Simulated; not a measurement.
# ZnCdTeSe: crystal structure

ZnCdTeSe, orthorhombic, space group Pmm2 (No. 25), with a = 4.275 Å, b = 4.299 Å and c = 12.176 Å. Cell and atoms were relaxed with PBEsol.

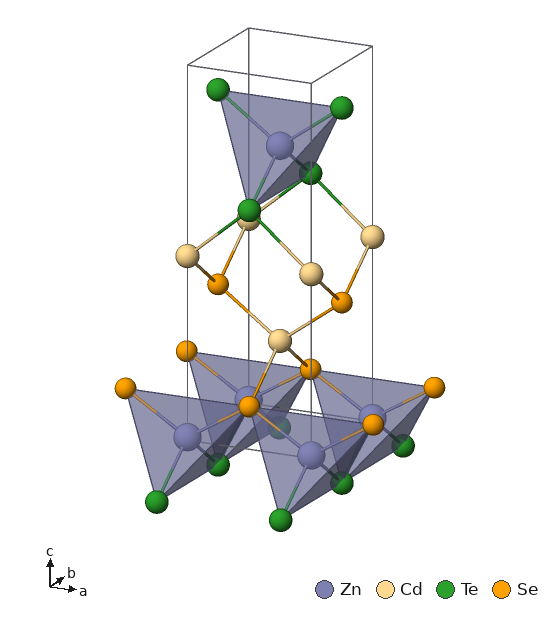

The Zn atoms sit inside the shaded polyhedra. The frame is the conventional cell. Atoms beyond the cell are drawn where they complete the neighbours of those inside.

Of the 2 Zn atoms in the cell, 1 has two Te and two Se neighbours, two at 2.49 Å and two at 2.62 Å, at the corners of a tetrahedron. The other 1 has four Te neighbours, 2.62 Å away, at the corners of a regular tetrahedron. Of the 2 Cd atoms in the cell, 1 has two Te and two Se neighbours, two at 2.63 Å and two at 2.78 Å, at the corners of a tetrahedron. The other 1 has four Se neighbours, 2.63–2.64 Å away, at the corners of a regular tetrahedron. Taken together, the bonds run through the whole crystal in three dimensions.

With 2 formula units in a cell of 223.8 Å³ the density is 5.70 g/cm³. This arrangement was built for the calculation; it isn't taken from a measured crystal.

Measured cost: 61 s on 8 threads of Arm Neoverse V2, shared host (cell relaxation, PBEsol, ZnCdTeSe, 8 atoms, k-mesh 8×8×4, cutoff 420 eV).
